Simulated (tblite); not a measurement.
# C3H3F3O2S: molecular dynamics (part 1 of 2)

C3H3F3O2S, computed with GFN2-xTB Langevin dynamics, gas phase (tblite 0.8.0).

It belongs to a series of runs on one base structure; here: H on C replaced by SO2CF3.

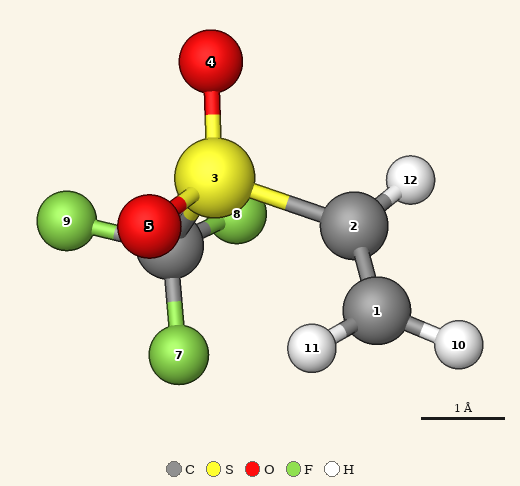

Fig. 1: The structure as given in the input (ball-and-stick view, seen at a tilt; atoms are numbered from 1 in the order of the input). Bond lengths as drawn: C–C 1.31 Å, C–F 1.32 to 1.33 Å, C–H 1.07 to 1.08 Å, C–S 1.79 to 1.90 Å and O–S 1.43 Å.

## The input
```
{"job": {"kind": "md", "xc": "GFN2-xTB", "basis": "xTB", "temperature": 300, "steps": 2000, "every": 50}, "charge": 0, "multiplicity": 1}
C      1.966564    -0.010576     0.431767
C      1.003144    -0.663986    -0.176632
S     -0.316071     0.269438    -0.939987
O     -0.823070    -0.406080    -2.088949
O      0.018716     1.653948    -1.017722
C     -1.644410     0.118663     0.409680
F     -1.179576     0.660148     1.536695
F     -1.887110    -1.170418     0.650860
F     -2.775607     0.715875     0.078154
H      2.787396    -0.506333     0.923933
H      1.954262     1.067613     0.438902
H      0.896961    -1.728977    -0.272726
```

The first line tells a small driver script what to run in tblite; the rest is the geometry in Å.

Run on 1 CPU thread, shared host.

Run as:
```bash
OMP_NUM_THREADS=1 python <driver script> task.json out
```

## Log
```
t/fs     T/K      E/eV
    0.0   261.5   -910.29670
   25.0   142.9   -909.91503
   50.0   300.8   -909.94987
   75.0   377.2   -910.04048
  100.0   206.8   -909.95824
  125.0   261.8   -909.93788
  150.0   322.5   -909.92917
  175.0   303.8   -909.89013
  200.0   332.8   -910.00313
  225.0   269.9   -909.94003
  250.0   224.0   -909.85547
  275.0   199.4   -909.85236
  300.0   252.1   -909.83169
  325.0   427.9   -909.68358
  350.0   355.2   -909.76738
  375.0   278.1   -909.63314
  400.0   480.3   -909.93890
  425.0   467.0   -909.88102
  450.0   450.3   -909.76145
  475.0   558.9   -909.84534
  500.0   389.2   -909.33801
  525.0   476.0   -909.75619
  550.0   402.0   -909.53652
  575.0   277.2   -909.61417
  600.0   306.5   -909.75345
  625.0   359.4   -909.84756
  650.0   391.9   -909.93453
  675.0   148.7   -909.78161
  700.0   290.2   -909.96815
  725.0   372.4   -909.92569
  750.0   450.0   -909.96544
  775.0   209.5   -909.74527
  800.0   327.0   -910.05007
  825.0   270.5   -909.76726
  850.0   365.0   -909.84306
  875.0   379.8   -909.81546
  900.0   389.5   -909.87717
  925.0   351.8   -909.84917
  950.0   452.0   -910.10005
  975.0   296.5   -909.78201
 1000.0   224.7   -909.64577
```

## Trajectory as extended XYZ (Å, eV, eV/Å), 41 frames, from step=0 to step=40
```
12
Properties=species:S:1:pos:R:3:forces:R:3 step=0 time_fs=0.0 energy=-910.29670 temperature=261.5
C     1.9666   -0.0106    0.4318    0.0059   0.0015  -0.0014
C     1.0031   -0.6640   -0.1766    0.0008   0.0039   0.0021
S    -0.3161    0.2694   -0.9400    0.0007  -0.0013  -0.0021
O    -0.8231   -0.4061   -2.0889   -0.0065   0.0011   0.0038
O     0.0187    1.6539   -1.0177    0.0013   0.0004  -0.0007
C    -1.6444    0.1187    0.4097   -0.0008  -0.0017  -0.0011
F    -1.1796    0.6601    1.5367   -0.0023   0.0031  -0.0013
F    -1.8871   -1.1704    0.6509    0.0015  -0.0036  -0.0034
F    -2.7756    0.7159    0.0782   -0.0007   0.0024   0.0013
H     2.7874   -0.5063    0.9239    0.0001   0.0009   0.0018
H     1.9543    1.0676    0.4389   -0.0005  -0.0027   0.0016
H     0.8970   -1.7290   -0.2727    0.0004  -0.0039  -0.0006
12
Properties=species:S:1:pos:R:3:forces:R:3 step=1 time_fs=25.0 energy=-909.91503 temperature=142.9
C     1.9151   -0.0324    0.3521   -0.7705  -0.2217  -0.4367
C     0.9476   -0.7196   -0.2502    1.2108   1.2223   0.5392
S    -0.3087    0.3191   -0.9207   -0.3691   0.0686  -1.1554
O    -0.9690   -0.3666   -2.0124    0.7503   1.0327   0.2072
O     0.1100    1.7243   -0.9636   -0.8821  -2.1984  -0.0543
C    -1.6126    0.0802    0.3831    0.9335  -0.6159   1.4376
F    -1.2110    0.6423    1.5216    0.2110   0.5700   0.5052
F    -1.8608   -1.1989    0.7564    0.0532   0.3585  -0.8179
F    -2.6738    0.6656   -0.0250   -1.6560   0.5087  -0.4189
H     2.7260   -0.5749    0.7890    0.3617   0.2710   0.3116
H     1.8219    1.0615    0.3565    0.4043  -0.7008   0.0993
H     0.8901   -1.7785   -0.3194   -0.2470  -0.2950  -0.2168
12
Properties=species:S:1:pos:R:3:forces:R:3 step=2 time_fs=50.0 energy=-909.94987 temperature=300.8
C     2.0613   -0.1460    0.3189    0.3261  -0.1722   0.1193
C     1.0487   -0.6750   -0.3129   -0.5786  -1.2228  -0.4660
S    -0.3004    0.2915   -0.9347   -0.8958   1.6456  -0.9500
O    -1.0468   -0.1598   -2.0930    1.1126  -0.1703   1.0781
O     0.0823    1.6847   -0.9246   -0.2394  -0.8138   0.2097
C    -1.6096    0.0749    0.4722    0.2455  -0.2663   0.3927
F    -1.2277    0.6870    1.6387   -0.5731  -0.7431  -1.1787
F    -1.9174   -1.2249    0.7214    0.5946   0.8034   0.1200
F    -2.7004    0.6118   -0.0321   -0.0213   0.3954   0.3801
H     2.7975   -0.7222    0.8979   -0.3764   0.4439  -0.5699
H     2.1354    0.9133    0.1909    0.2472   0.4297   0.5025
H     0.7902   -1.7027   -0.4786    0.1586  -0.3295   0.3622
12
Properties=species:S:1:pos:R:3:forces:R:3 step=3 time_fs=75.0 energy=-910.04048 temperature=377.2
C     2.2197   -0.2039    0.0892    0.3208  -1.1923  -0.0594
C     1.0820   -0.6733   -0.3467   -1.0772  -0.7167  -1.0265
S    -0.3727    0.3400   -0.9032    1.2569   0.2798  -0.4034
O    -0.9549   -0.0781   -2.1502    0.3335  -0.3368   0.9047
O    -0.0356    1.7226   -0.7872    0.0837   0.1177   0.1476
C    -1.6126    0.0616    0.4646   -0.6799  -0.6397   0.4590
F    -1.2956    0.5849    1.6382    0.3783   0.3627  -0.0443
F    -1.8180   -1.2443    0.7222   -0.0003   0.1114  -0.4026
F    -2.7408    0.6101    0.0517   -0.1756  -0.0510  -0.0144
H     3.0514   -0.8772    0.3570   -0.5682   0.5184  -0.1297
H     2.3568    0.8257    0.1361    0.3057   1.4201   0.3232
H     0.9140   -1.7201   -0.5680   -0.1776   0.1265   0.2457
12
Properties=species:S:1:pos:R:3:forces:R:3 step=4 time_fs=100.0 energy=-909.95824 temperature=206.8
C     2.1393   -0.1666   -0.1613    0.6597   1.3548  -0.4038
C     1.0285   -0.7100   -0.5333   -1.2191  -1.0609   0.8302
S    -0.3031    0.4084   -0.8710   -0.8809  -1.1212   1.6672
O    -0.8398   -0.1041   -2.0627   -0.9054   0.1492  -1.5995
O    -0.0442    1.7757   -0.6289    0.4844   0.6872  -0.3232
C    -1.6703    0.0159    0.4825    0.4748   0.3960  -0.0632
F    -1.3255    0.5319    1.6700   -0.0091   0.1725  -0.2554
F    -1.7883   -1.2967    0.7009   -0.3920   0.0900  -0.3933
F    -2.8107    0.5941    0.0806    0.4553  -0.6595   0.2697
H     3.0323   -0.6962   -0.0462    1.0631  -0.6160   0.4452
H     2.1895    0.9165   -0.1850    0.1220  -0.1013   0.1775
H     0.7594   -1.7732   -0.5068    0.1471   0.7091  -0.3514
12
Properties=species:S:1:pos:R:3:forces:R:3 step=5 time_fs=125.0 energy=-909.93788 temperature=261.8
C     2.1774   -0.0214   -0.3654    0.1375   0.2971   0.8760
C     1.0390   -0.6767   -0.4484   -0.0356   1.1678  -0.6199
S    -0.3635    0.3971   -0.7785    1.3625   0.4490   0.8180
O    -0.9075    0.1102   -2.0323   -0.9297  -0.9765  -1.7349
O     0.0340    1.7431   -0.5786    0.0585   0.8105   0.6020
C    -1.6376   -0.0267    0.4876   -0.1453  -0.3051  -0.0231
F    -1.3283    0.5284    1.6464    0.0780  -0.3956   0.3798
F    -1.7594   -1.3581    0.5673    0.3913   0.0209   0.4916
F    -2.8006    0.4147    0.1074   -1.0024   0.5868  -0.2578
H     3.1672   -0.4886   -0.3434   -0.5342   0.3033   0.0232
H     2.0477    1.0524   -0.1167    0.5456  -0.7737  -0.4662
H     0.8099   -1.6566   -0.7266    0.0737  -1.1845  -0.0886
12
Properties=species:S:1:pos:R:3:forces:R:3 step=6 time_fs=150.0 energy=-909.92917 temperature=322.5
C     2.2695    0.0852   -0.4634    0.3098  -2.9889  -0.6350
C     1.1156   -0.5716   -0.5591    0.3982  -0.5989   0.3229
S    -0.3460    0.4264   -0.8013   -0.0289   1.3032   1.3437
O    -1.0213    0.1622   -2.0162    0.0173  -0.0277  -0.9227
O     0.0390    1.7651   -0.4144   -0.4205  -0.5825  -0.6596
C    -1.6927   -0.0642    0.4819    1.1227  -0.2716   0.0677
F    -1.3619    0.4266    1.6757   -0.1776  -0.1740   0.0205
F    -1.6717   -1.4050    0.5445   -0.1639   0.0348   0.1986
F    -2.8859    0.3423    0.1424   -0.2580   0.1074  -0.0911
H     3.2061   -0.5827   -0.4214   -1.2740   1.5634   0.1420
H     2.2572    1.1169   -0.6724    0.3785   0.7933   0.2551
H     0.9644   -1.6602   -0.4821    0.0965   0.8415  -0.0423
12
Properties=species:S:1:pos:R:3:forces:R:3 step=7 time_fs=175.0 energy=-909.89013 temperature=303.8
C     2.3016    0.0572   -0.6634   -2.3283   2.3923  -0.0923
C     1.1219   -0.5549   -0.6514    0.7263   1.5688   0.1856
S    -0.3442    0.5102   -0.7989   -0.7393   0.4588   0.9448
O    -1.0249    0.1942   -2.0197    0.4613   0.4592  -0.0584
O    -0.0781    1.8782   -0.3719   -0.0799  -1.5743  -0.8893
C    -1.6605   -0.1173    0.4926    1.2220  -0.3417   0.5405
F    -1.3574    0.3497    1.7022    0.1943   0.2686   0.2332
F    -1.6383   -1.4483    0.6095    0.2611  -0.3852  -0.2586
F    -2.8743    0.2249    0.2144   -0.9176   0.5491  -0.5663
H     3.1708   -0.5054   -0.6936    1.4741  -0.4835   0.0833
H     2.3042    1.2221   -0.6802    0.2018  -2.2459  -0.0002
H     1.0174   -1.6019   -0.5906   -0.4757  -0.6663  -0.1224
12
Properties=species:S:1:pos:R:3:forces:R:3 step=8 time_fs=200.0 energy=-910.00313 temperature=332.8
C     2.2685    0.0536   -0.8297    0.5531   0.8289   0.1906
C     1.0734   -0.4429   -0.7545   -0.9049  -1.3581   0.1013
S    -0.4059    0.5473   -0.7142    0.7241   1.1949  -1.0643
O    -0.9783    0.2821   -1.9975   -0.4963  -0.0507   0.0930
O    -0.1277    1.9299   -0.3967   -0.3387  -1.0891   0.2662
C    -1.6024   -0.2098    0.5533   -0.3262   0.3909   0.4875
F    -1.3404    0.3333    1.7664   -0.1864  -0.7657  -0.7135
F    -1.5644   -1.5505    0.5984    0.2591   0.7116   0.2033
F    -2.8301    0.1471    0.1871    0.3076  -0.0589   0.1763
H     3.1930   -0.4978   -0.8985   -0.1795   0.0094  -0.1770
H     2.2853    1.1251   -0.7671    0.5007   0.3009   0.1630
H     0.7918   -1.4663   -0.9430    0.0874  -0.1140   0.2735
12
Properties=species:S:1:pos:R:3:forces:R:3 step=9 time_fs=225.0 energy=-909.94003 temperature=269.9
C     2.2227    0.0847   -0.9090    2.6217  -0.2557  -0.8026
C     1.0680   -0.4633   -0.6886   -0.2754  -0.8654  -0.3632
S    -0.3980    0.5509   -0.7297   -0.2867   0.9044  -0.1698
O    -1.0260    0.3486   -1.9950    0.0625  -0.2010  -0.0707
O    -0.2077    1.9050   -0.2920    0.3313  -0.6570  -0.0961
C    -1.5717   -0.1993    0.5185   -1.1691   0.3087   0.7344
F    -1.3515    0.2580    1.7583   -0.0360   0.1298  -0.4030
F    -1.4371   -1.5165    0.6059   -0.2141  -0.1617  -0.3649
F    -2.8500    0.1354    0.1717    1.2657  -0.5422   0.3449
H     3.2098   -0.4598   -1.1286   -1.6968   0.5098   0.5413
H     2.3348    1.1336   -0.9932   -0.0325   0.8291   0.2449
H     0.9731   -1.5294   -0.8125   -0.5706   0.0013   0.4048
12
Properties=species:S:1:pos:R:3:forces:R:3 step=10 time_fs=250.0 energy=-909.85547 temperature=224.0
C     2.2487    0.2303   -0.9157    0.2633   1.4490   0.0044
C     1.0877   -0.3996   -0.7780    1.8690   0.9567   0.5489
S    -0.4149    0.5420   -0.7251   -0.3985   0.9351  -0.8727
O    -1.0878    0.3312   -1.9875    0.4646   0.3314   0.9826
O    -0.2070    1.8757   -0.2091    0.0405  -1.0034  -0.6580
C    -1.5353   -0.2566    0.5415   -1.5325   1.4986   0.3143
F    -1.3577    0.2111    1.7940    0.0532  -0.4659  -0.7459
F    -1.4724   -1.5550    0.5334   -0.0375  -0.7863   0.1386
F    -2.7937    0.1535    0.1483    1.2122  -0.6340   0.5155
H     3.2412   -0.2257   -0.9522   -0.6211  -0.2348   0.0468
H     2.3399    1.3442   -0.9782   -0.5028  -1.0869  -0.1190
H     1.1668   -1.4245   -0.5476   -0.8103  -0.9594  -0.1555
12
Properties=species:S:1:pos:R:3:forces:R:3 step=11 time_fs=275.0 energy=-909.85236 temperature=199.4
C     2.2741    0.3726   -0.9374   -1.9289   0.5740   0.8630
C     1.1745   -0.3306   -0.7339    0.2756  -1.6516  -0.9682
S    -0.4162    0.4793   -0.7149    0.0077   2.5399  -0.9240
O    -1.1648    0.3412   -1.9497    1.0177  -0.3959   1.0441
O    -0.1638    1.8437   -0.2709   -0.3373  -1.3651  -0.2363
C    -1.5312   -0.2719    0.5752   -1.5530   0.5231  -0.9326
F    -1.3097    0.1716    1.7852    0.1954  -0.3790   0.4064
F    -1.6030   -1.5942    0.4965    0.2054   0.0259   0.4329
F    -2.7445    0.2180    0.1733    0.7276  -0.4430   0.5170
H     3.2206   -0.0044   -1.0652    1.7043  -1.0962  -0.2817
H     2.2526    1.4318   -0.8020   -0.3021   0.5084  -0.1498
H     1.1264   -1.4415   -0.8613   -0.0123   1.1594   0.2292
12
Properties=species:S:1:pos:R:3:forces:R:3 step=12 time_fs=300.0 energy=-909.83169 temperature=252.1
C     2.2731    0.4214   -0.8990    0.2431  -1.6717  -0.0572
C     1.1979   -0.3641   -0.8187    1.6683   1.4508   0.3035
S    -0.3401    0.4796   -0.7702   -2.0349   2.0643   0.5511
O    -1.1052    0.1955   -1.9611    0.7317   0.4241   0.5219
O    -0.1682    1.8595   -0.2828   -0.0667  -2.0769  -1.1467
C    -1.6029   -0.2023    0.5627    0.3712  -1.3141  -0.1597
F    -1.3540    0.0782    1.8215    0.4752   0.3169   0.4259
F    -1.6958   -1.5822    0.5271   -0.0338   1.1250  -0.3266
F    -2.7558    0.3454    0.2536   -0.0592  -0.1976  -0.2728
H     3.3227    0.0883   -0.8887   -0.7423  -0.2861  -0.0676
H     2.2122    1.4571   -1.0510   -0.5029   1.0969   0.1371
H     1.1820   -1.4089   -0.7406   -0.0498  -0.9316   0.0911
12
Properties=species:S:1:pos:R:3:forces:R:3 step=13 time_fs=325.0 energy=-909.68358 temperature=427.9
C     2.2893    0.4666   -0.8547    1.9275  -0.6115  -1.2998
C     1.2468   -0.3128   -0.6402   -0.6724   1.1915  -0.5669
S    -0.4251    0.4985   -0.7555    2.1650   0.1218   0.3037
O    -0.9782    0.0970   -2.0129   -0.1347   0.2787   0.2858
O    -0.1350    1.8730   -0.4414   -1.0373  -0.4422  -0.2309
C    -1.6277   -0.2177    0.5374    0.8277  -0.7222   1.4788
F    -1.2943    0.0289    1.8355    0.3191  -0.0809  -0.7510
F    -1.7738   -1.5531    0.4547    0.2449   0.4733  -0.2764
F    -2.7622    0.3517    0.3507   -1.3979   0.6013  -0.5428
H     3.3010    0.0435   -1.2027   -1.4396   0.0650   0.9784
H     2.4128    1.5497   -0.9504   -1.0340  -0.4670   0.4981
H     1.1791   -1.3682   -0.7389    0.2318  -0.4077   0.1229
12
Properties=species:S:1:pos:R:3:forces:R:3 step=14 time_fs=350.0 energy=-909.76738 temperature=355.2
C     2.2325    0.4617   -0.7893   -0.3682   1.1621   0.3329
C     1.1790   -0.2743   -0.5630   -0.7739  -1.3531   0.5807
S    -0.4090    0.4946   -0.7192    0.5296   0.4812   0.1236
O    -0.9617    0.0416   -1.9153   -1.0990  -1.2563  -2.2561
O    -0.2880    1.8973   -0.6272    0.0716   1.1647   0.8896
C    -1.6195   -0.1895    0.5361    0.4581  -0.8883   0.8572
F    -1.0981   -0.0553    1.7876   -0.6979   0.0003  -0.6627
F    -1.7719   -1.5250    0.3247    0.1190   0.9834   0.1688
F    -2.7855    0.4023    0.4075    0.2134  -0.0686   0.3372
H     3.1806    0.0754   -0.7070    1.9765  -1.2152  -0.0679
H     2.3209    1.5483   -0.9153   -0.9888  -0.5247  -0.0311
H     1.0657   -1.3865   -0.3981    0.5593   1.5146  -0.2722
12
Properties=species:S:1:pos:R:3:forces:R:3 step=15 time_fs=375.0 energy=-909.63314 temperature=278.1
C     2.2067    0.4913   -0.6972   -0.9046  -1.7278   2.0203
C     1.1400   -0.2933   -0.3956    1.2924   2.6795  -1.2979
S    -0.4177    0.5699   -0.8124   -0.3423  -2.3564   1.8479
O    -1.0280   -0.0480   -1.9281   -0.0186   0.2546  -1.3148
O    -0.3994    1.9512   -0.5757    0.2823   1.6015  -0.2814
C    -1.5503   -0.2065    0.5425    0.9424   0.2698  -1.1565
F    -1.0339   -0.1936    1.7477    0.3960  -0.1060   0.9689
F    -1.7195   -1.4521    0.1411    0.0894  -1.0247   0.1492
F    -2.7146    0.3540    0.5521   -1.3404   0.8889   0.1740
H     3.2727    0.3478   -0.4951   -0.5340  -0.7476  -0.2784
H     2.0095    1.5280   -0.7547   -0.4507   0.7814  -0.7153
H     0.9019   -1.2885   -0.1216    0.5879  -0.5132  -0.1160
12
Properties=species:S:1:pos:R:3:forces:R:3 step=16 time_fs=400.0 energy=-909.93890 temperature=480.3
C     2.1814    0.5441   -0.4894    0.3347  -1.1104  -0.7278
C     1.0650   -0.1862   -0.4463    1.4842   0.7022   0.3279
S    -0.4712    0.5537   -0.7958   -0.8927   0.5812  -0.6835
O    -0.9834    0.0274   -2.0366    0.1717   0.3210   0.6871
O    -0.3750    1.9734   -0.6350   -0.1996  -0.1890   0.0358
C    -1.5739   -0.2503    0.5758    0.7816   0.5509  -1.9907
F    -0.9334   -0.3165    1.7127    0.1491  -0.2227   0.7975
F    -1.7202   -1.4570    0.0340   -0.3507  -0.4929   0.6195
F    -2.7184    0.3633    0.6887   -0.6531   0.0561   0.3481
H     3.1417    0.0224   -0.4258   -0.3055   0.1553   0.3904
H     2.3224    1.5726   -0.8250   -0.7843  -0.3697   0.3344
H     0.9794   -1.2210   -0.1619    0.2645   0.0178  -0.1385
12
Properties=species:S:1:pos:R:3:forces:R:3 step=17 time_fs=425.0 energy=-909.88102 temperature=467.0
C     2.2578    0.4727   -0.2079    0.7743   1.3437  -1.0275
C     1.1759   -0.2050   -0.4627   -1.6998  -1.4392  -0.9309
S    -0.5060    0.5801   -0.8292    1.4819   0.0420  -1.1490
O    -0.9548    0.1240   -2.1248    0.1804  -0.0277   1.0370
O    -0.4393    1.9935   -0.6397   -0.0647  -0.0059   0.3538
C    -1.5902   -0.2314    0.4775   -0.1805   0.0632   0.9337
F    -0.8343   -0.4283    1.5753   -0.0481   0.4554  -0.0640
F    -1.8390   -1.4340    0.0269   -0.4593  -0.6948  -0.4511
F    -2.7307    0.3579    0.8518    0.6131  -0.1465  -0.3242
H     3.2455    0.0106   -0.2020   -0.3803   0.0170   0.3101
H     2.2887    1.5854   -0.3013   -0.3080  -1.0521   0.6294
H     1.1087   -1.3100   -0.6992    0.0911   1.4450   0.6827
12
Properties=species:S:1:pos:R:3:forces:R:3 step=18 time_fs=450.0 energy=-909.76145 temperature=450.3
C     2.0663    0.4277   -0.0176    0.3161  -0.7191   0.4396
C     1.0765   -0.1802   -0.6004    0.3436   0.3984  -0.1527
S    -0.3940    0.6970   -0.9074   -2.1116  -1.3093   0.9267
O    -0.9212    0.2094   -2.1323   -0.0904   0.5301  -0.6675
O    -0.4635    2.0547   -0.4981    0.3324   0.0489  -0.2008
C    -1.5361   -0.2999    0.3972   -1.0735  -0.6983   1.8621
F    -0.7554   -0.5547    1.5197   -0.2992   0.1290  -1.3009
F    -2.0248   -1.5145   -0.0127    1.0401   1.2498  -0.0013
F    -2.6395    0.3049    0.9453    1.1501   0.0192  -0.9985
H     2.9663   -0.0596    0.2492    0.7784  -0.3543  -0.0669
H     1.9287    1.3747    0.3785   -0.2053   1.6330   0.4981
H     1.1181   -1.1232   -1.0571   -0.1807  -0.9275  -0.3380
12
Properties=species:S:1:pos:R:3:forces:R:3 step=19 time_fs=475.0 energy=-909.84534 temperature=558.9
C     1.8939    0.4251    0.2633   -1.3695   0.5939  -2.1086
C     1.1011   -0.1122   -0.6723    0.9639  -0.9341   1.1522
S    -0.5118    0.6505   -0.8548    1.0014  -0.7825  -2.3939
O    -0.9435    0.3268   -2.2027   -0.2319   0.3100   1.3976
O    -0.4277    2.0136   -0.4648   -0.3719   0.0903   0.3810
C    -1.4833   -0.3675    0.3962   -1.3053   0.5981   1.5768
F    -0.6330   -0.6947    1.4147   -0.8966   0.1564  -0.9565
F    -2.0208   -1.4650   -0.1169    0.3879   0.4336   0.3079
F    -2.5069    0.3952    0.9546    1.3858  -1.0909  -0.7317
H     2.9075    0.1869    0.3616    0.9425  -0.5920   0.4862
H     1.5744    1.4006    0.5782   -0.0008   0.0816   0.6029
H     1.3204   -1.0907   -1.1610   -0.5053   1.1355   0.2862
```

Time and hardware: the tblite run behind this (12 atoms in its input) took 48 s on one thread (processor not recorded).
